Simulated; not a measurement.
# Run report: Cm (charge +0.5), atomic calculation

- system: Cm with charge +0.5 in the configuration [Rn] 5f7.5 6d1 7s1.
- method: scalar-relativistic Kohn-Sham, BLYP, spin-unpolarised, spherical densities, finite nucleus (the in-house radial solver)

**Input**
```
Z 96
configuration [Rn] 5f7.5 6d1 7s1
relativity scalar-relativistic
functional b88,lyp
spin unpolarised
nucleus finite rms 5.8153 fm
c 137.035999084
```

Energies in input and log are in hartree, lengths in bohr (the nuclear radius in fm).

The run was one of a batch that the task file lists, launched with:
```bash
python <driver script> task.json out
```

**The program's output**
```
1s      1   2.0000       -4730.11152149
2s      1   2.0000        -899.33051445
2p      1   6.0000        -736.03175919
3s      1   2.0000        -230.28483982
3p      1   6.0000        -185.39515549
3d      1  10.0000        -148.85635821
4s      1   2.0000         -60.22022064
4p      1   6.0000         -45.57605998
4d      1  10.0000         -31.68239974
4f      1  14.0000         -17.27915464
5s      1   2.0000         -13.72155409
5p      1   6.0000          -9.09185770
5d      1  10.0000          -4.44735677
5f      1   7.5000          -0.26866126
6s      1   2.0000          -2.07993910
6p      1   6.0000          -0.99565521
6d      1   1.0000          -0.14427641
7s      1   1.0000          -0.24140126
Etot -31200.483592578068
Ekin 37335.236461932844
Encl -79553.66892819977
Eh 11528.962074372252
Exc -511.01320068339606
err 1.1124293549159063e-08
it 16
```

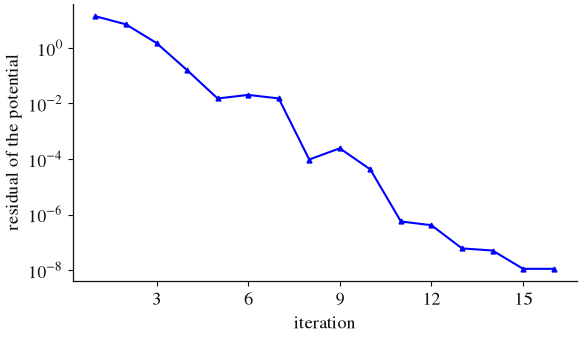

Fig. 1: Convergence: residual of the potential against the iteration. The residual comes down, with one marked jump up, by a factor of about 3, at step 9. It goes from 14 to 1.1×10⁻⁸ in 16 steps.

**Orbitals**

```
orbital  occupation  energy (eV)  ⟨r⟩ (bohr)  outer maximum (bohr)
     1s           2    −128712.9     0.01280               0.00751
     2s           2     −24472.0     0.05371                0.0452
     2p           6     −20028.4     0.05064                0.0391
     3s           2      −6266.4      0.1387                 0.128
     3p           6      −5044.9      0.1439                 0.132
     3d          10      −4050.6      0.1312                 0.108
     4s           2      −1638.7      0.2989                 0.285
     4p           6      −1240.2      0.3238                 0.307
     4d          10     −862.122      0.3351                 0.309
     4f          14     −470.190      0.3275                 0.266
     5s           2     −373.383      0.6133                 0.585
     5p           6     −247.402      0.6924                 0.652
     5d          10     −121.019      0.8052                 0.731
     6s           2      −56.598       1.352                  1.23
     6p           6      −27.093       1.701                  1.49
     5f         7.5       −7.311       1.265                 0.921
     7s           1       −6.569       3.785                  3.24
     6d           1       −3.926       3.215                  2.33
```

**Slater integrals of the outer shells (hartree)**

| integral | value |
| --- | --- |
| F0(6d,6d) | 0.2841 |
| F2(6d,6d) | 0.1420 |
| F4(6d,6d) | 0.0916 |
| F0(6d,7s) | 0.2552 |
| G2(6d,7s) | 0.1076 |
| F0(6d,5f) | 0.3669 |
| F2(6d,5f) | 0.1056 |
| F4(6d,5f) | 0.0540 |
| G1(6d,5f) | 0.0637 |
| G3(6d,5f) | 0.0451 |
| G5(6d,5f) | 0.0332 |
| F0(6d,6p) | 0.3538 |
| F2(6d,6p) | 0.1476 |
| G1(6d,6p) | 0.1498 |
| G3(6d,6p) | 0.0925 |
| F0(7s,7s) | 0.2384 |
| F0(7s,5f) | 0.3021 |
| G3(7s,5f) | 0.0181 |
| F0(7s,6p) | 0.2941 |
| G1(7s,6p) | 0.0288 |

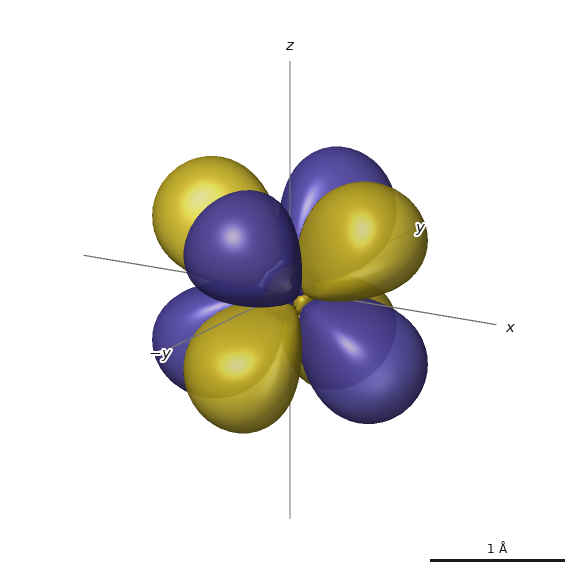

Fig. 2: One occupied orbital is shown. The surface of constant |ψ| that holds about 90 % of the electron is drawn, yellow where ψ is positive and blue where it is negative. The radial function comes from the spherical calculation and is multiplied by a real spherical harmonic; the overall sign is chosen so that the largest lobe of P(r) is positive; at the scalar-relativistic level it is the large component. It is 5f(z(x²−y²)). It has the plane xy and two diagonal planes as nodes and 1 radial node, at r = 0.400 bohr. The outermost maximum of P² lies at 0.921 bohr, ⟨r⟩ = 1.26 bohr, 90 % of the charge lies within 2.06 bohr, and the eigenvalue is −7.31 eV, with 7.5 electrons in the shell.

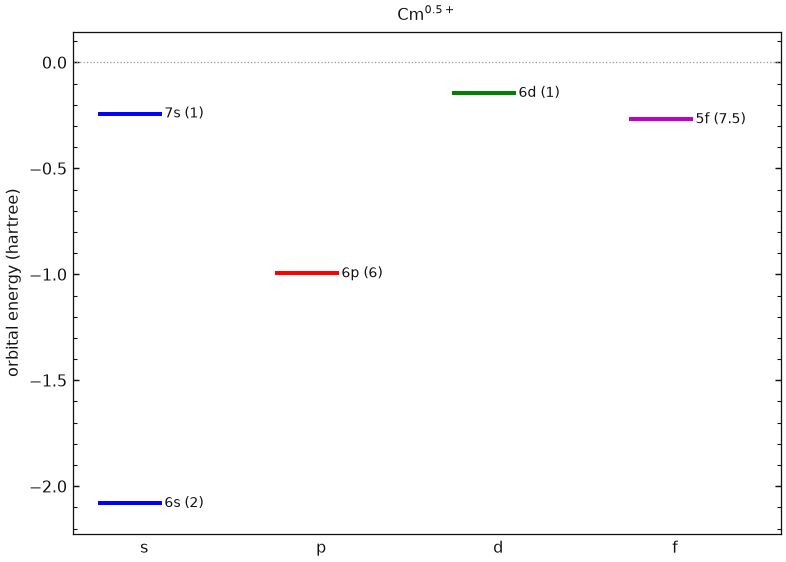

Fig. 3: The outer levels are drawn by angular momentum (occupations in brackets). The highest occupied level is 6d at −0.144 hartree. From the top down the occupied levels run 6d (−0.144 hartree), 7s (−0.241 hartree), 5f (−0.269 hartree), 6p (−0.996 hartree), 6s (−2.08 hartree).

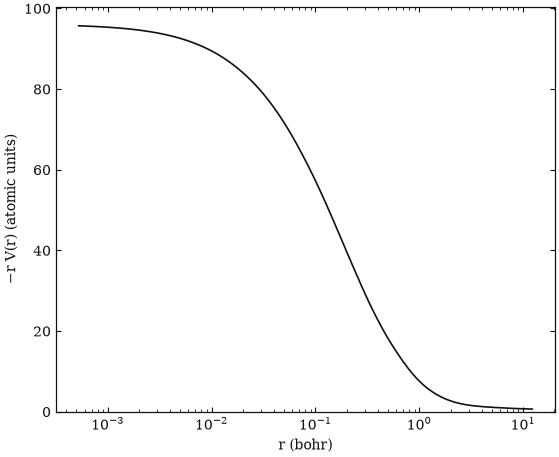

Fig. 4: The screened charge −r V(r) of the Kohn-Sham potential. Close to the nucleus it reaches 95.7, near the nuclear charge 96; inside the finite nucleus, left of the plot, it would fall to zero. It falls through 48.25, midway between the nuclear and the ionic charge, at r = 0.14 bohr, and stands at 0.67 at the end of the plot (r = 12 bohr); the net charge is 0.5. The exact potential would level off one unit above the net charge.

**Key numbers**

| quantity | value |
| --- | --- |
| outcome | converged |
| total energy | −31200.4836 hartree |
| kinetic energy | 37335.2365 hartree |
| electron–nucleus energy | −79553.6689 hartree |
| Hartree energy | 11528.9621 hartree |
| exchange–correlation energy | −511.013201 hartree |
| radius at density 0.001 e/bohr³ | 4.83 bohr |
| SCF iterations | 16 |
| hardware | 1 thread of Intel Xeon, 108 GiB of memory available, shared host |

Time and hardware: the run behind this took 0.2 s (wall time) on one thread of Intel Xeon Platinum 8488C. The machine was shared, so the time is rough.
